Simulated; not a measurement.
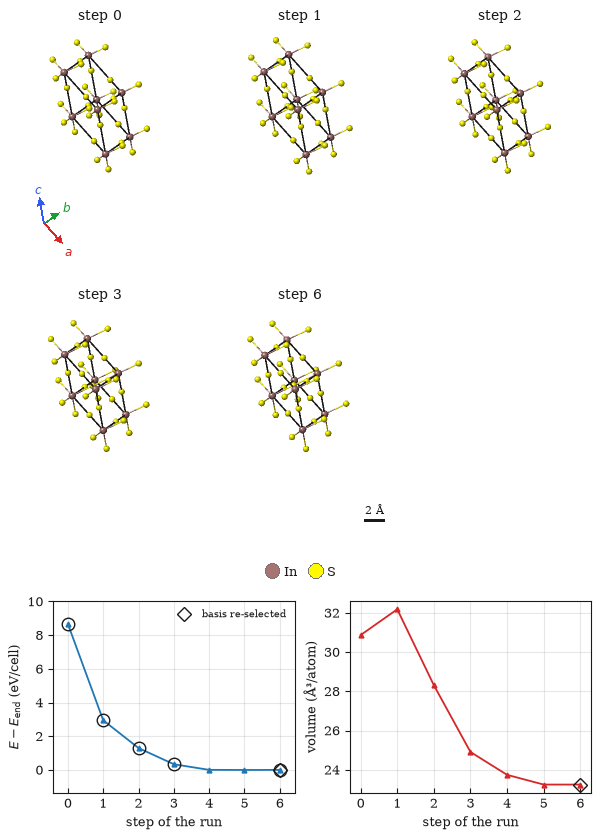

Frames of a relaxation of crystalline InS$_{4}$ (a generated structure, set up in I-43m) (coarse preliminary run), marked on the history of the run. The picture is a ball-and-stick view of the cell of the calculation, seen slightly off an axis.

The calculation used an electronic-structure code, DFT PBE, scalar-relativistic, plane waves, PAW. (plane-wave cutoff 420 eV; k-point mesh 4 × 4 × 4; occupations gaussian; smearing width 0.1 eV; no spin polarisation; cell and atoms relaxed; force threshold 0.04 eV/Å; at most 70 steps)

Describe the path.

Answer. The largest moves relative to the cell, 0.72 Å, are those of S atoms. In stays in place. Cell: a = b = c 5.853 → 5.325 Å (−9.0 %). Volume −24.7 %. Among the contacts that change: In–S 3.839 → 2.776 Å, In–S 2.013 → 2.549 Å. New bonds form: In–S (3.84 → 2.78 Å). The space group stays I-43m (No. 217). The energy falls by 8.670 eV per cell of the calculation in 5 accepted moves (6 points after the start). The largest force component goes from 6 to 0.024 eV/Å. Pressure: 25.44 GPa at the start and 0.13 GPa at the end. At 1 point the geometry stayed and the basis and grid were re-selected for the new cell (energy shift of 3.0 meV per cell of the calculation at most each time). Cost: 16 s on 1 thread of Arm Neoverse V2 (shared host), peak memory 0.34 GiB. From step 0 to 1: S atoms move most (0.20 Å), volume +4.3 %, energy −5.722 eV per cell of the calculation. From step 1 to 2: S atoms move most (0.19 Å), volume −12.0 %, energy −1.648 eV per cell of the calculation. From step 2 to 3: S atoms move most (0.18 Å), volume −12.0 %, energy −0.963 eV per cell of the calculation. From step 3 to 6: S atoms move most (0.19 Å), volume −6.7 %, energy −0.336 eV per cell of the calculation.

```json
{"step": "0", "E − E(0), meV/atom": "0.00", "largest force component, eV/Å": "5.9926", "pressure, GPa": "25.44", "volume, Å³/atom": "30.867", "note": ""}
{"step": "1", "E − E(0), meV/atom": "-1144.34", "largest force component, eV/Å": "2.0458", "pressure, GPa": "6.08", "volume, Å³/atom": "32.182", "note": ""}
{"step": "2", "E − E(0), meV/atom": "-1474.04", "largest force component, eV/Å": "1.1994", "pressure, GPa": "2.24", "volume, Å³/atom": "28.312", "note": ""}
{"step": "3", "E − E(0), meV/atom": "-1666.70", "largest force component, eV/Å": "0.5847", "pressure, GPa": "1.10", "volume, Å³/atom": "24.905", "note": ""}
{"step": "4", "E − E(0), meV/atom": "-1733.30", "largest force component, eV/Å": "0.0376", "pressure, GPa": "-0.96", "volume, Å³/atom": "23.739", "note": ""}
{"step": "5", "E − E(0), meV/atom": "-1734.52", "largest force component, eV/Å": "0.0243", "pressure, GPa": "0.17", "volume, Å³/atom": "23.243", "note": ""}
{"step": "6", "E − E(0), meV/atom": "-1733.92", "largest force component, eV/Å": "0.0243", "pressure, GPa": "0.13", "volume, Å³/atom": "23.243", "note": "same geometry, new basis"}
```
